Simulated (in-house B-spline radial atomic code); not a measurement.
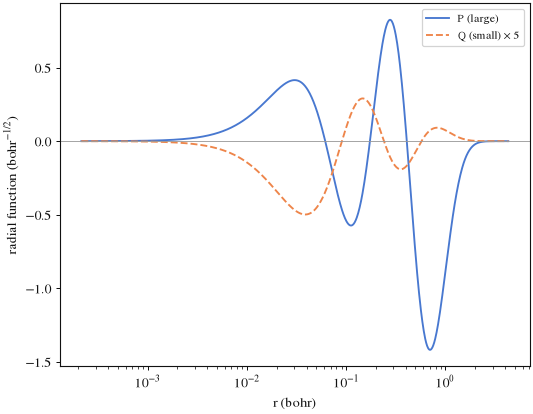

System: the Np¹⁵⁺ ion, configuration [Kr] 4d10 4f14 5s2 5p5 5d10 6s1 (open shells shared over both j by 2j + 1). All numbers are computed, not measured: Dirac-Hartree-Fock, average of configuration, Fermi nucleus, basis-set limit (an in-house B-spline radial code).

The plot shows the large and small radial components of the 5p3/2 spinor.

Q: Describe it and give its main numbers.

Answer: The spinor has κ = −2: the large component has l = 1 and 3 radial nodes (r = 0.0617, 0.174 and 0.409 bohr), the small one has l = 2. The small component carries 0.10 % of the norm; ⟨r⟩ = 0.737 bohr and the eigenvalue is −483.0 eV.

The calculation behind this took 1.1 s of wall time on one thread (processor not recorded).
